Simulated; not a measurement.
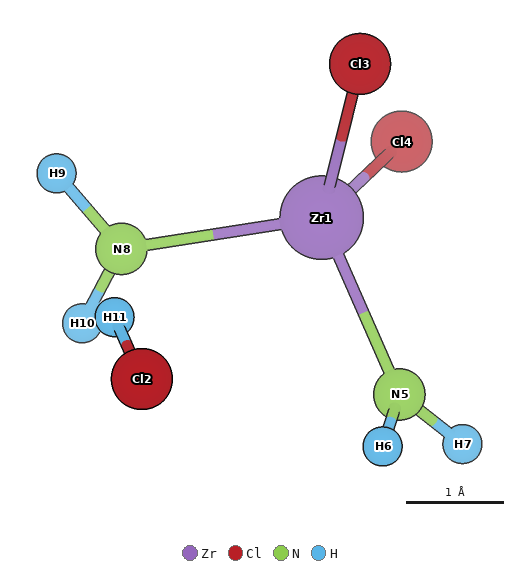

*The input geometry (ball-and-stick view, seen at a tilt; atoms are numbered from 1 in the order of the input). Sticks mark near contacts.*

Bond lengths as drawn: Cl–H 1.39 Å, Cl–Zr 2.37 to 2.38 Å, H–N 1.03 Å and N–Zr 2.01 to 2.10 Å.

Molecular dynamics, with input and output: ZrN₂H₅Cl₃ (part 1 of 4)

The run: molecular dynamics of ZrN₂H₅Cl₃. Method and program: RKS revPBE/def2-SVP.

It belongs to a series of runs on one base structure; here: dynamics from the highest image of the converged band. Figures and captions count atoms from 1; the log counts them from 0 in places.

Input
```yaml
crystal:
  periodic: [false, false, false]
  atoms:
    - { symbol: Zr, position_ang: [0.556847, 0.358178, -0.666119] }
    - { symbol: Cl, position_ang: [0.907796, -0.689502, 2.722552] }
    - { symbol: Cl, position_ang: [2.704937, -0.638343, -0.906818] }
    - { symbol: Cl, position_ang: [-0.066495, 1.498387, -2.647191] }
    - { symbol: "N", position_ang: [-0.982991, -0.86918, -0.248125] }
    - { symbol: H, position_ang: [-0.932058, -1.51541, 0.552692] }
    - { symbol: H, position_ang: [-1.857733, -1.024137, -0.763783] }
    - { symbol: "N", position_ang: [0.621924, 1.726442, 0.931804] }
    - { symbol: H, position_ang: [1.38851, 2.408067, 1.031312] }
    - { symbol: H, position_ang: [-0.222412, 2.148668, 1.341887] }
    - { symbol: H, position_ang: [0.850274, 0.523132, 2.042187] }
basis:
  gaussian: { orbitals: def2-SVP }
hamiltonian:
  xc: revpbe
md:
  timestep: 0.5
  n_steps: 200
  ensemble: nve
  temperature: 300.0
  initial_velocities: maxwell_boltzmann
  seed: 4001
```

Hardware: 4 threads of Arm Neoverse V2, 24 GiB of memory available, shared host.

Command:
```bash
dft run input.yaml --threads 4 --pin off --max-ram 5120MiB --backend cpu --events-out ev --progress --plain --runs-dir out
```

What the program printed
```
Engine: dft, aarch64-unknown-linux-gnu
Functional definition: revPBE
  parameter kappa = 1.245
  parameter beta = 0.06672455060314922
  exchange = pbe_x(kappa = kappa, mu = beta*pi^2/3)
  correlation = pbe_c(beta = beta)
1497 factors; their error is unknown
mean field evaluation 1: about -41880.2535 eV, gradient 8.8e1 eV
mean field evaluation 2: about -41730.6531 eV, gradient 2.3e2 eV
mean field evaluation 4: about -41892.7427 eV, gradient 3.5e1 eV
mean field evaluation 8: about -41896.1822 eV, gradient 2.8e-1 eV
mean field evaluation 16: about -41896.1115 eV, gradient 2.0e-3 eV
mean field -41896.11151329 eV, -1539.6536999092 hartree, gradient 3.5e-5 eV, S^2 0.000000; 0 other end points of the search recorded, 0 dependent functions left out
the calculation of the forces begins
reference -41896.11162588 eV, -1539.6537040468 hartree; 41, 41 occupied and 97, 97 virtual orbitals, 1497 factors
md step     0: t =     0.00 fs  T =   300.0 K  F+E_penalty+E_count = -41896.11151329 eV  E_kin = 0.349002 eV  conserved = -41895.76251130 eV  (32 SCF iters)
these checks for a lower state are left out or cut short: starts, cluster_reference, orbital_swaps, neighbouring_geometries, increment
1497 factors; their error is unknown
mean field -41896.10441759 eV, -1539.6534391469 hartree, gradient 1.1e-5 eV, S^2 0.000000; 0 other end points of the search recorded, 0 dependent functions left out
the calculation of the forces begins
reference -41896.10453020 eV, -1539.6534432854 hartree; 41, 41 occupied and 97, 97 virtual orbitals, 1497 factors
md step     1: t =     0.50 fs  T =   294.1 K  F+E_penalty+E_count = -41896.10441759 eV  E_kin = 0.342098 eV  conserved = -41895.76231949 eV  (33 SCF iters)
[... from here on the SCF iterations and repeated set-up lines of each step are left out, up to the last step ...]
md step     2: t =     1.00 fs  T =   278.3 K  F+E_penalty+E_count = -41896.08570628 eV  E_kin = 0.323777 eV  conserved = -41895.76192893 eV  (33 SCF iters)
md step     3: t =     1.50 fs  T =   257.8 K  F+E_penalty+E_count = -41896.06136940 eV  E_kin = 0.299871 eV  conserved = -41895.76149800 eV  (33 SCF iters)
md step     4: t =     2.00 fs  T =   238.1 K  F+E_penalty+E_count = -41896.03814376 eV  E_kin = 0.276982 eV  conserved = -41895.76116224 eV  (33 SCF iters)
md step     5: t =     2.50 fs  T =   223.8 K  F+E_penalty+E_count = -41896.02133536 eV  E_kin = 0.260327 eV  conserved = -41895.76100825 eV  (32 SCF iters)
md step     6: t =     3.00 fs  T =   216.9 K  F+E_penalty+E_count = -41896.01340120 eV  E_kin = 0.252335 eV  conserved = -41895.76106644 eV  (33 SCF iters)
md step     7: t =     3.50 fs  T =   216.7 K  F+E_penalty+E_count = -41896.01343815 eV  E_kin = 0.252125 eV  conserved = -41895.76131351 eV  (32 SCF iters)
md step     8: t =     4.00 fs  T =   220.0 K  F+E_penalty+E_count = -41896.01756697 eV  E_kin = 0.255891 eV  conserved = -41895.76167603 eV  (32 SCF iters)
md step     9: t =     4.50 fs  T =   221.9 K  F+E_penalty+E_count = -41896.02014714 eV  E_kin = 0.258111 eV  conserved = -41895.76203622 eV  (33 SCF iters)
md step    10: t =     5.00 fs  T =   217.9 K  F+E_penalty+E_count = -41896.01569790 eV  E_kin = 0.253452 eV  conserved = -41895.76224630 eV  (33 SCF iters)
md step    11: t =     5.50 fs  T =   205.5 K  F+E_penalty+E_count = -41896.00121671 eV  E_kin = 0.239041 eV  conserved = -41895.76217530 eV  (33 SCF iters)
md step    12: t =     6.00 fs  T =   186.0 K  F+E_penalty+E_count = -41895.97814114 eV  E_kin = 0.216354 eV  conserved = -41895.76178733 eV  (33 SCF iters)
md step    13: t =     6.50 fs  T =   164.6 K  F+E_penalty+E_count = -41895.95273961 eV  E_kin = 0.191520 eV  conserved = -41895.76122003 eV  (33 SCF iters)
md step    14: t =     7.00 fs  T =   148.8 K  F+E_penalty+E_count = -41895.93385986 eV  E_kin = 0.173092 eV  conserved = -41895.76076763 eV  (33 SCF iters)
md step    15: t =     7.50 fs  T =   144.2 K  F+E_penalty+E_count = -41895.92843684 eV  E_kin = 0.167726 eV  conserved = -41895.76071050 eV  (33 SCF iters)
md step    16: t =     8.00 fs  T =   151.5 K  F+E_penalty+E_count = -41895.93732280 eV  E_kin = 0.176222 eV  conserved = -41895.76110040 eV  (34 SCF iters)
md step    17: t =     8.50 fs  T =   165.8 K  F+E_penalty+E_count = -41895.95453897 eV  E_kin = 0.192828 eV  conserved = -41895.76171068 eV  (34 SCF iters)
md step    18: t =     9.00 fs  T =   179.2 K  F+E_penalty+E_count = -41895.97063877 eV  E_kin = 0.208427 eV  conserved = -41895.76221151 eV  (33 SCF iters)
md step    19: t =     9.50 fs  T =   185.1 K  F+E_penalty+E_count = -41895.97767324 eV  E_kin = 0.215283 eV  conserved = -41895.76239069 eV  (34 SCF iters)
md step    20: t =    10.00 fs  T =   180.8 K  F+E_penalty+E_count = -41895.97252687 eV  E_kin = 0.210291 eV  conserved = -41895.76223573 eV  (34 SCF iters)
md step    21: t =    10.50 fs  T =   168.0 K  F+E_penalty+E_count = -41895.95728534 eV  E_kin = 0.195412 eV  conserved = -41895.76187335 eV  (34 SCF iters)
md step    22: t =    11.00 fs  T =   151.2 K  F+E_penalty+E_count = -41895.93739542 eV  E_kin = 0.175926 eV  conserved = -41895.76146959 eV  (34 SCF iters)
md step    23: t =    11.50 fs  T =   135.8 K  F+E_penalty+E_count = -41895.91910613 eV  E_kin = 0.157948 eV  conserved = -41895.76115837 eV  (33 SCF iters)
md step    24: t =    12.00 fs  T =   125.8 K  F+E_penalty+E_count = -41895.90732086 eV  E_kin = 0.146306 eV  conserved = -41895.76101493 eV  (33 SCF iters)
md step    25: t =    12.50 fs  T =   123.2 K  F+E_penalty+E_count = -41895.90433867 eV  E_kin = 0.143280 eV  conserved = -41895.76105859 eV  (34 SCF iters)
md step    26: t =    13.00 fs  T =   127.4 K  F+E_penalty+E_count = -41895.90950219 eV  E_kin = 0.148238 eV  conserved = -41895.76126414 eV  (32 SCF iters)
md step    27: t =    13.50 fs  T =   135.8 K  F+E_penalty+E_count = -41895.91958998 eV  E_kin = 0.158017 eV  conserved = -41895.76157274 eV  (33 SCF iters)
md step    28: t =    14.00 fs  T =   144.3 K  F+E_penalty+E_count = -41895.92979707 eV  E_kin = 0.167903 eV  conserved = -41895.76189409 eV  (34 SCF iters)
md step    29: t =    14.50 fs  T =   148.8 K  F+E_penalty+E_count = -41895.93522290 eV  E_kin = 0.173111 eV  conserved = -41895.76211238 eV  (33 SCF iters)
md step    30: t =    15.00 fs  T =   146.7 K  F+E_penalty+E_count = -41895.93271732 eV  E_kin = 0.170605 eV  conserved = -41895.76211280 eV  (34 SCF iters)
md step    31: t =    15.50 fs  T =   138.2 K  F+E_penalty+E_count = -41895.92261109 eV  E_kin = 0.160768 eV  conserved = -41895.76184291 eV  (34 SCF iters)
md step    32: t =    16.00 fs  T =   127.2 K  F+E_penalty+E_count = -41895.90938223 eV  E_kin = 0.147996 eV  conserved = -41895.76138606 eV  (33 SCF iters)
md step    33: t =    16.50 fs  T =   119.7 K  F+E_penalty+E_count = -41895.90022642 eV  E_kin = 0.139254 eV  conserved = -41895.76097258 eV  (33 SCF iters)
md step    34: t =    17.00 fs  T =   120.9 K  F+E_penalty+E_count = -41895.90149328 eV  E_kin = 0.140631 eV  conserved = -41895.76086238 eV  (34 SCF iters)
md step    35: t =    17.50 fs  T =   132.1 K  F+E_penalty+E_count = -41895.91480802 eV  E_kin = 0.153656 eV  conserved = -41895.76115174 eV  (33 SCF iters)
md step    36: t =    18.00 fs  T =   149.6 K  F+E_penalty+E_count = -41895.93567709 eV  E_kin = 0.173993 eV  conserved = -41895.76168370 eV  (33 SCF iters)
md step    37: t =    18.50 fs  T =   166.5 K  F+E_penalty+E_count = -41895.95583453 eV  E_kin = 0.193671 eV  conserved = -41895.76216369 eV  (33 SCF iters)
md step    38: t =    19.00 fs  T =   176.5 K  F+E_penalty+E_count = -41895.96766408 eV  E_kin = 0.205297 eV  conserved = -41895.76236660 eV  (33 SCF iters)
md step    39: t =    19.50 fs  T =   176.6 K  F+E_penalty+E_count = -41895.96769700 eV  E_kin = 0.205451 eV  conserved = -41895.76224627 eV  (32 SCF iters)
md step    40: t =    20.00 fs  T =   168.1 K  F+E_penalty+E_count = -41895.95745755 eV  E_kin = 0.195550 eV  conserved = -41895.76190753 eV  (34 SCF iters)
md step    41: t =    20.50 fs  T =   155.1 K  F+E_penalty+E_count = -41895.94196946 eV  E_kin = 0.180457 eV  conserved = -41895.76151247 eV  (33 SCF iters)
md step    42: t =    21.00 fs  T =   142.8 K  F+E_penalty+E_count = -41895.92728915 eV  E_kin = 0.166090 eV  conserved = -41895.76119943 eV  (33 SCF iters)
md step    43: t =    21.50 fs  T =   135.2 K  F+E_penalty+E_count = -41895.91830394 eV  E_kin = 0.157255 eV  conserved = -41895.76104901 eV  (32 SCF iters)
md step    44: t =    22.00 fs  T =   134.4 K  F+E_penalty+E_count = -41895.91739990 eV  E_kin = 0.156318 eV  conserved = -41895.76108191 eV  (32 SCF iters)
md step    45: t =    22.50 fs  T =   139.9 K  F+E_penalty+E_count = -41895.92407485 eV  E_kin = 0.162801 eV  conserved = -41895.76127430 eV  (33 SCF iters)
md step    46: t =    23.00 fs  T =   149.3 K  F+E_penalty+E_count = -41895.93530084 eV  E_kin = 0.173730 eV  conserved = -41895.76157056 eV  (33 SCF iters)
md step    47: t =    23.50 fs  T =   158.6 K  F+E_penalty+E_count = -41895.94643394 eV  E_kin = 0.184545 eV  conserved = -41895.76188914 eV  (33 SCF iters)
md step    48: t =    24.00 fs  T =   163.7 K  F+E_penalty+E_count = -41895.95256131 eV  E_kin = 0.190436 eV  conserved = -41895.76212500 eV  (33 SCF iters)
md step    49: t =    24.50 fs  T =   161.6 K  F+E_penalty+E_count = -41895.95019194 eV  E_kin = 0.188025 eV  conserved = -41895.76216647 eV  (34 SCF iters)
md step    50: t =    25.00 fs  T =   152.2 K  F+E_penalty+E_count = -41895.93896555 eV  E_kin = 0.177021 eV  conserved = -41895.76194445 eV  (34 SCF iters)
md step    51: t =    25.50 fs  T =   138.5 K  F+E_penalty+E_count = -41895.92260395 eV  E_kin = 0.161101 eV  conserved = -41895.76150331 eV  (34 SCF iters)
md step    52: t =    26.00 fs  T =   126.4 K  F+E_penalty+E_count = -41895.90807673 eV  E_kin = 0.147040 eV  conserved = -41895.76103676 eV  (34 SCF iters)
md step    53: t =    26.50 fs  T =   121.9 K  F+E_penalty+E_count = -41895.90257223 eV  E_kin = 0.141763 eV  conserved = -41895.76080903 eV  (34 SCF iters)
md step    54: t =    27.00 fs  T =   127.7 K  F+E_penalty+E_count = -41895.90954025 eV  E_kin = 0.148568 eV  conserved = -41895.76097209 eV  (33 SCF iters)
md step    55: t =    27.50 fs  T =   141.9 K  F+E_penalty+E_count = -41895.92647765 eV  E_kin = 0.165045 eV  conserved = -41895.76143260 eV  (33 SCF iters)
md step    56: t =    28.00 fs  T =   158.5 K  F+E_penalty+E_count = -41895.94633380 eV  E_kin = 0.184419 eV  conserved = -41895.76191527 eV  (33 SCF iters)
md step    57: t =    28.50 fs  T =   171.4 K  F+E_penalty+E_count = -41895.96161091 eV  E_kin = 0.199445 eV  conserved = -41895.76216624 eV  (33 SCF iters)
md step    58: t =    29.00 fs  T =   177.2 K  F+E_penalty+E_count = -41895.96822372 eV  E_kin = 0.206119 eV  conserved = -41895.76210445 eV  (34 SCF iters)
md step    59: t =    29.50 fs  T =   176.2 K  F+E_penalty+E_count = -41895.96685330 eV  E_kin = 0.205033 eV  conserved = -41895.76182014 eV  (34 SCF iters)
md step    60: t =    30.00 fs  T =   172.1 K  F+E_penalty+E_count = -41895.96169586 eV  E_kin = 0.200219 eV  conserved = -41895.76147698 eV  (34 SCF iters)
md step    61: t =    30.50 fs  T =   169.1 K  F+E_penalty+E_count = -41895.95799428 eV  E_kin = 0.196777 eV  conserved = -41895.76121699 eV  (33 SCF iters)
md step    62: t =    31.00 fs  T =   170.8 K  F+E_penalty+E_count = -41895.95981706 eV  E_kin = 0.198705 eV  conserved = -41895.76111233 eV  (34 SCF iters)
md step    63: t =    31.50 fs  T =   178.5 K  F+E_penalty+E_count = -41895.96884911 eV  E_kin = 0.207679 eV  conserved = -41895.76116980 eV  (33 SCF iters)
md step    64: t =    32.00 fs  T =   191.6 K  F+E_penalty+E_count = -41895.98420882 eV  E_kin = 0.222852 eV  conserved = -41895.76135673 eV  (33 SCF iters)
md step    65: t =    32.50 fs  T =   207.4 K  F+E_penalty+E_count = -41896.00294226 eV  E_kin = 0.241322 eV  conserved = -41895.76162074 eV  (33 SCF iters)
md step    66: t =    33.00 fs  T =   222.6 K  F+E_penalty+E_count = -41896.02086699 eV  E_kin = 0.258968 eV  conserved = -41895.76189941 eV  (33 SCF iters)
md step    67: t =    33.50 fs  T =   233.4 K  F+E_penalty+E_count = -41896.03361301 eV  E_kin = 0.271494 eV  conserved = -41895.76211884 eV  (32 SCF iters)
md step    68: t =    34.00 fs  T =   236.9 K  F+E_penalty+E_count = -41896.03783332 eV  E_kin = 0.275635 eV  conserved = -41895.76219865 eV  (33 SCF iters)
md step    69: t =    34.50 fs  T =   232.4 K  F+E_penalty+E_count = -41896.03244951 eV  E_kin = 0.270368 eV  conserved = -41895.76208139 eV  (32 SCF iters)
md step    70: t =    35.00 fs  T =   221.5 K  F+E_penalty+E_count = -41896.01947367 eV  E_kin = 0.257693 eV  conserved = -41895.76178039 eV  (33 SCF iters)
md step    71: t =    35.50 fs  T =   208.3 K  F+E_penalty+E_count = -41896.00369679 eV  E_kin = 0.242282 eV  conserved = -41895.76141436 eV  (33 SCF iters)
md step    72: t =    36.00 fs  T =   197.4 K  F+E_penalty+E_count = -41895.99079702 eV  E_kin = 0.229623 eV  conserved = -41895.76117389 eV  (32 SCF iters)
md step    73: t =    36.50 fs  T =   191.9 K  F+E_penalty+E_count = -41895.98445411 eV  E_kin = 0.223251 eV  conserved = -41895.76120307 eV  (33 SCF iters)
md step    74: t =    37.00 fs  T =   191.5 K  F+E_penalty+E_count = -41895.98422975 eV  E_kin = 0.222749 eV  conserved = -41895.76148099 eV  (33 SCF iters)
md step    75: t =    37.50 fs  T =   192.6 K  F+E_penalty+E_count = -41895.98590192 eV  E_kin = 0.224077 eV  conserved = -41895.76182495 eV  (33 SCF iters)
md step    76: t =    38.00 fs  T =   191.0 K  F+E_penalty+E_count = -41895.98417644 eV  E_kin = 0.222150 eV  conserved = -41895.76202671 eV  (33 SCF iters)
md step    77: t =    38.50 fs  T =   183.8 K  F+E_penalty+E_count = -41895.97581659 eV  E_kin = 0.213824 eV  conserved = -41895.76199220 eV  (33 SCF iters)
md step    78: t =    39.00 fs  T =   171.4 K  F+E_penalty+E_count = -41895.96113559 eV  E_kin = 0.199363 eV  conserved = -41895.76177286 eV  (33 SCF iters)
md step    79: t =    39.50 fs  T =   156.3 K  F+E_penalty+E_count = -41895.94332175 eV  E_kin = 0.181825 eV  conserved = -41895.76149636 eV  (34 SCF iters)
md step    80: t =    40.00 fs  T =   142.1 K  F+E_penalty+E_count = -41895.92654982 eV  E_kin = 0.165271 eV  conserved = -41895.76127888 eV  (33 SCF iters)
md step    81: t =    40.50 fs  T =   131.5 K  F+E_penalty+E_count = -41895.91418296 eV  E_kin = 0.153004 eV  conserved = -41895.76117878 eV  (33 SCF iters)
md step    82: t =    41.00 fs  T =   126.0 K  F+E_penalty+E_count = -41895.90780972 eV  E_kin = 0.146611 eV  conserved = -41895.76119845 eV  (33 SCF iters)
md step    83: t =    41.50 fs  T =   125.4 K  F+E_penalty+E_count = -41895.90713985 eV  E_kin = 0.145829 eV  conserved = -41895.76131050 eV  (32 SCF iters)
md step    84: t =    42.00 fs  T =   128.0 K  F+E_penalty+E_count = -41895.91040247 eV  E_kin = 0.148923 eV  conserved = -41895.76147956 eV  (32 SCF iters)
md step    85: t =    42.50 fs  T =   131.7 K  F+E_penalty+E_count = -41895.91492021 eV  E_kin = 0.153252 eV  conserved = -41895.76166825 eV  (33 SCF iters)
md step    86: t =    43.00 fs  T =   134.0 K  F+E_penalty+E_count = -41895.91774730 eV  E_kin = 0.155915 eV  conserved = -41895.76183209 eV  (33 SCF iters)
md step    87: t =    43.50 fs  T =   132.8 K  F+E_penalty+E_count = -41895.91641494 eV  E_kin = 0.154498 eV  conserved = -41895.76191698 eV  (33 SCF iters)
md step    88: t =    44.00 fs  T =   127.1 K  F+E_penalty+E_count = -41895.90978733 eV  E_kin = 0.147915 eV  conserved = -41895.76187186 eV  (33 SCF iters)
md step    89: t =    44.50 fs  T =   117.9 K  F+E_penalty+E_count = -41895.89880914 eV  E_kin = 0.137127 eV  conserved = -41895.76168184 eV  (32 SCF iters)
md step    90: t =    45.00 fs  T =   107.7 K  F+E_penalty+E_count = -41895.88665313 eV  E_kin = 0.125250 eV  conserved = -41895.76140278 eV  (33 SCF iters)
md step    91: t =    45.50 fs  T =   100.2 K  F+E_penalty+E_count = -41895.87776218 eV  E_kin = 0.116595 eV  conserved = -41895.76116739 eV  (34 SCF iters)
md step    92: t =    46.00 fs  T =    98.6 K  F+E_penalty+E_count = -41895.87578946 eV  E_kin = 0.114668 eV  conserved = -41895.76112101 eV  (34 SCF iters)
md step    93: t =    46.50 fs  T =   103.3 K  F+E_penalty+E_count = -41895.88143785 eV  E_kin = 0.120126 eV  conserved = -41895.76131174 eV  (34 SCF iters)
md step    94: t =    47.00 fs  T =   111.9 K  F+E_penalty+E_count = -41895.89179014 eV  E_kin = 0.130157 eV  conserved = -41895.76163320 eV  (33 SCF iters)
md step    95: t =    47.50 fs  T =   120.4 K  F+E_penalty+E_count = -41895.90191423 eV  E_kin = 0.140020 eV  conserved = -41895.76189410 eV  (33 SCF iters)
md step    96: t =    48.00 fs  T =   125.3 K  F+E_penalty+E_count = -41895.90771724 eV  E_kin = 0.145759 eV  conserved = -41895.76195862 eV  (32 SCF iters)
md step    97: t =    48.50 fs  T =   125.7 K  F+E_penalty+E_count = -41895.90801446 eV  E_kin = 0.146186 eV  conserved = -41895.76182802 eV  (34 SCF iters)
md step    98: t =    49.00 fs  T =   122.9 K  F+E_penalty+E_count = -41895.90459432 eV  E_kin = 0.142987 eV  conserved = -41895.76160740 eV  (33 SCF iters)
md step    99: t =    49.50 fs  T =   119.7 K  F+E_penalty+E_count = -41895.90070044 eV  E_kin = 0.139285 eV  conserved = -41895.76141537 eV  (33 SCF iters)
md step   100: t =    50.00 fs  T =   118.6 K  F+E_penalty+E_count = -41895.89923659 eV  E_kin = 0.137918 eV  conserved = -41895.76131811 eV  (33 SCF iters)
md step   101: t =    50.50 fs  T =   120.7 K  F+E_penalty+E_count = -41895.90170359 eV  E_kin = 0.140383 eV  conserved = -41895.76132014 eV  (33 SCF iters)
md step   102: t =    51.00 fs  T =   126.1 K  F+E_penalty+E_count = -41895.90806222 eV  E_kin = 0.146670 eV  conserved = -41895.76139195 eV  (33 SCF iters)
md step   103: t =    51.50 fs  T =   133.8 K  F+E_penalty+E_count = -41895.91715306 eV  E_kin = 0.155654 eV  conserved = -41895.76149879 eV  (33 SCF iters)
md step   104: t =    52.00 fs  T =   142.4 K  F+E_penalty+E_count = -41895.92724419 eV  E_kin = 0.165631 eV  conserved = -41895.76161284 eV  (33 SCF iters)
```

The revPBE/def2-SVP dynamics run behind this (11 atoms in its input) took 6.9 min (wall time) on 4 threads of Arm Neoverse V2. The machine was shared with other jobs. The program was a development build.
